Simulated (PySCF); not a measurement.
Spin–spin coupling calculation of NH$_{5}$OF$_{2}$

- system: NH$_{5}$OF$_{2}$, SMILES NO.F.F
- method: B3LYP/pcJ-1 indirect spin-spin coupling, non-relativistic, gas phase (PySCF 2.14.0)

The geometry comes from this level: PBE0-D3(BJ)/def2-SVPD. Figures and captions count atoms from 1; the log counts them from 0 in places.

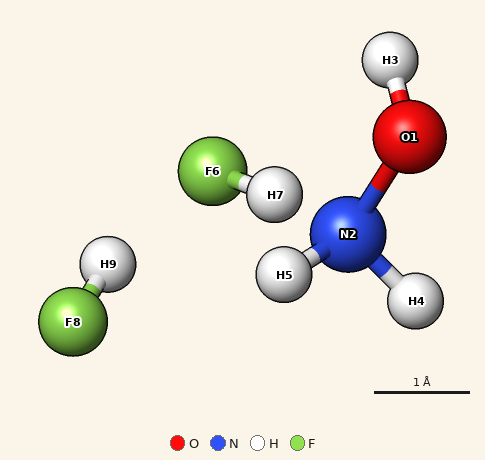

**Figure 1.** The structure (ball-and-stick view, seen at a tilt; atoms are numbered from 1 in the order of the input). Bond lengths as drawn: F–H 0.94 to 1.01 Å, H–N 1.02 Å, H–O 0.96 Å and N–O 1.40 Å.

### Summary

```csv
quantity,value
outcome,converged
total energy,−332.650235 hartree
HOMO,−8.98 eV
LUMO,0.31 eV
dipole moment,3.37 D
hardware,"1 CPU thread, shared host"
wall time,20 s
peak memory,0.74 GiB
```

### Input file
```
{"job": {"kind": "j", "xc": "B3LYP", "basis": "pcJ-1"}, "charge": 0, "multiplicity": 1, "parts": [{"atoms": "0-4", "charge": 0, "multiplicity": 1}, {"atoms": "5-6", "charge": 0, "multiplicity": 1}, {"atoms": "7-8", "charge": 0, "multiplicity": 1}]}
O      0.866988    -0.015389     0.042238
N     -0.515727     0.016901    -0.166658
H      1.236637     0.614884    -0.586655
H     -0.808230    -0.945899    -0.331330
H     -0.949401     0.328195     0.705103
F     -1.369465     1.671185    -1.804339
H     -0.985101     0.953082    -1.204186
F     -2.870782     1.997144     0.199943
H     -2.437041     2.042854    -0.636829
```

The first line tells a small driver script what to run in PySCF; the rest is the geometry in Å.

Command:
```bash
OMP_NUM_THREADS=1 python <driver script> task.json out
```

### The program's output
```
coarse grid: 7424 points
cycle   1  E = -332.4797330970  dE =  1.126e-01  |g| = 9.358e-01  |ddm| = 1.869e+00
cycle   2  E = -332.3347016080  dE =  1.450e-01  |g| = 1.385e+00  |ddm| = 1.079e+00
cycle   3  E = -332.6120557449  dE = -2.774e-01  |g| = 1.185e-01  |ddm| = 6.436e-01
cycle   4  E = -332.6138442195  dE = -1.788e-03  |g| = 6.211e-02  |ddm| = 8.172e-02
cycle   5  E = -332.6144829241  dE = -6.387e-04  |g| = 6.664e-03  |ddm| = 2.958e-02
cycle   6  E = -332.6144875146  dE = -4.591e-06  |g| = 2.670e-03  |ddm| = 3.808e-03
final grid: 72272 points
cycle   7  E = -332.6502292268  dE = -1.463e-04  |g| = 6.546e-03  |ddm| = 1.308e-02
cycle   8  E = -332.6502208817  dE =  8.345e-06  |g| = 9.750e-03  |ddm| = 6.877e-03
cycle   9  E = -332.6502347818  dE = -1.390e-05  |g| = 6.640e-04  |ddm| = 4.359e-03
cycle  10  E = -332.6502348194  dE = -3.760e-08  |g| = 4.999e-04  |ddm| = 4.807e-04
cycle  11  E = -332.6502348555  dE = -3.611e-08  |g| = 3.801e-05  |ddm| = 2.176e-04
cycle  12  E = -332.6502348557  dE = -1.629e-10  |g| = 2.008e-05  |ddm| = 2.732e-05
converged SCF energy = -332.6502348557

Indirect spin-spin couplings (Hz)
  i      j    bonds     total        FC       PSO       DSO        SD
  0 O    1 N    1     -8.521   -17.005     5.190     0.035     3.260
  0 O    2 H    1    -65.016   -57.112    -7.812    -0.254     0.163
  0 O    3 H    2     -9.966    -8.701    -1.976     0.261     0.449
  0 O    4 H    2     -9.040    -8.015    -1.782     0.258     0.499
  0 O    5 F   99     -1.733    -1.610    -0.949     0.096     0.731
  0 O    7 F   99      0.185     0.209     0.028     0.089    -0.141
  1 N    2 H    2     -3.674    -3.401    -0.707     0.221     0.214
  1 N    3 H    1    -74.697   -73.160    -1.204    -0.278    -0.055
  1 N    4 H    1    -76.219   -74.861    -1.001    -0.294    -0.063
  1 N    5 F   99    -69.433   -67.752     1.372    -0.056    -2.997
  1 N    6 H   99     -6.432    -5.729     0.522    -0.651    -0.575
  1 N    7 F   99     -2.939    -3.452     0.528    -0.045     0.030
  2 H    3 H    3      5.274     5.628     4.172    -4.389    -0.136
  2 H    4 H    3      3.529     3.984     3.709    -3.975    -0.189
  2 H    5 F   99      8.224     7.606    -0.117     0.554     0.181
  2 H    6 H   99      1.885     1.382    -2.263     2.579     0.187
  2 H    7 F   99     -0.160    -0.127     0.606    -0.548    -0.090
  3 H    4 H    2     -8.845    -9.688     4.274    -4.137     0.706
  3 H    5 F   99     -3.067    -5.338     2.348    -1.010     0.933
  3 H    6 H   99     -0.277    -0.945     0.248     0.153     0.267
  3 H    7 F   99      0.653     0.744     0.610    -0.594    -0.107
  4 H    5 F   99     -7.407    -9.640     2.474    -0.599     0.358
  4 H    6 H   99     -0.874    -1.617    -0.494     0.924     0.312
  4 H    7 F   99     -0.380    -0.285    -1.233     1.379    -0.241
  5 F    6 H    1    192.598   123.632    77.444     2.547   -11.026
  5 F    7 F   99   -116.929   -59.615   -80.506    -0.178    23.369
  5 F    8 H   99    -49.005   -52.428    -3.981     4.691     2.713
  6 H    7 F   99     -1.317    -2.013     0.967     0.461    -0.732
  7 F    8 H    1    377.232   235.262   149.900     1.794    -9.723

== part 1 alone, relaxed ==
coarse grid: 4008 points
cycle   1  E = -131.6454331111  dE =  1.174e-01  |g| = 5.707e-01  |ddm| = 1.548e+00
cycle   2  E = -131.5919102205  dE =  5.352e-02  |g| = 8.093e-01  |ddm| = 7.225e-01
cycle   3  E = -131.7008438660  dE = -1.089e-01  |g| = 8.656e-02  |ddm| = 4.268e-01
cycle   4  E = -131.7018680756  dE = -1.024e-03  |g| = 3.946e-02  |ddm| = 5.764e-02
cycle   5  E = -131.7021535166  dE = -2.854e-04  |g| = 5.641e-03  |ddm| = 2.281e-02
cycle   6  E = -131.7021592639  dE = -5.747e-06  |g| = 4.104e-04  |ddm| = 3.189e-03
final grid: 38320 points
cycle   7  E = -131.7233087855  dE = -5.157e-05  |g| = 4.176e-03  |ddm| = 6.963e-03
cycle   8  E = -131.7233059177  dE =  2.868e-06  |g| = 5.609e-03  |ddm| = 5.084e-03
cycle   9  E = -131.7233118623  dE = -5.945e-06  |g| = 6.171e-04  |ddm| = 3.014e-03
cycle  10  E = -131.7233118918  dE = -2.955e-08  |g| = 4.637e-04  |ddm| = 4.839e-04
cycle  11  E = -131.7233119255  dE = -3.366e-08  |g| = 9.386e-06  |ddm| = 2.129e-04
cycle  12  E = -131.7233119255  dE = -1.555e-11  |g| = 3.108e-06  |ddm| = 8.633e-06
converged SCF energy = -131.7233119255

Indirect spin-spin couplings (Hz)
  i      j    bonds     total        FC       PSO       DSO        SD
  0 O    1 N    1     -4.031   -13.290     5.637     0.027     3.596
  0 O    2 H    1    -63.966   -55.067    -8.770    -0.221     0.092
  0 O    3 H    2     -9.284    -7.921    -2.067     0.279     0.425
  0 O    4 H    2     -9.407    -8.023    -2.081     0.278     0.419
  1 N    2 H    2     -5.818    -5.747    -0.613     0.242     0.300
  1 N    3 H    1    -63.547   -61.974    -1.341    -0.203    -0.029
  1 N    4 H    1    -63.695   -62.124    -1.338    -0.203    -0.030
  2 H    3 H    3      4.059     4.578     4.102    -4.437    -0.184
  2 H    4 H    3      4.287     4.792     4.148    -4.476    -0.177
  3 H    4 H    2     -8.498    -9.377     4.572    -4.439     0.746

== part 2 alone, relaxed ==
coarse grid: 1712 points
cycle   1  E = -100.3927159986  dE = -3.063e-02  |g| = 5.285e-01  |ddm| = 6.932e-01
cycle   2  E = -100.3652768515  dE =  2.744e-02  |g| = 7.298e-01  |ddm| = 5.186e-01
cycle   3  E = -100.4349990431  dE = -6.972e-02  |g| = 2.142e-02  |ddm| = 2.796e-01
cycle   4  E = -100.4350634358  dE = -6.439e-05  |g| = 4.179e-03  |ddm| = 1.049e-02
cycle   5  E = -100.4350654218  dE = -1.986e-06  |g| = 7.814e-05  |ddm| = 1.448e-03
final grid: 16976 points
cycle   6  E = -100.4417514498  dE = -4.277e-05  |g| = 2.663e-03  |ddm| = 5.317e-03
cycle   7  E = -100.4417509530  dE =  4.968e-07  |g| = 3.267e-03  |ddm| = 2.198e-03
cycle   8  E = -100.4417522874  dE = -1.334e-06  |g| = 1.462e-04  |ddm| = 1.232e-03
cycle   9  E = -100.4417522897  dE = -2.251e-09  |g| = 1.065e-05  |ddm| = 5.051e-05
cycle  10  E = -100.4417522897  dE = -1.626e-11  |g| = 1.414e-06  |ddm| = 5.728e-06
converged SCF energy = -100.4417522897

Indirect spin-spin couplings (Hz)
  i      j    bonds     total        FC       PSO       DSO        SD
  0 F    1 H    1    365.076   153.471   218.341     0.320    -7.057
```

Hardware used: one thread of Arm Neoverse V2. The machine was shared with other jobs.
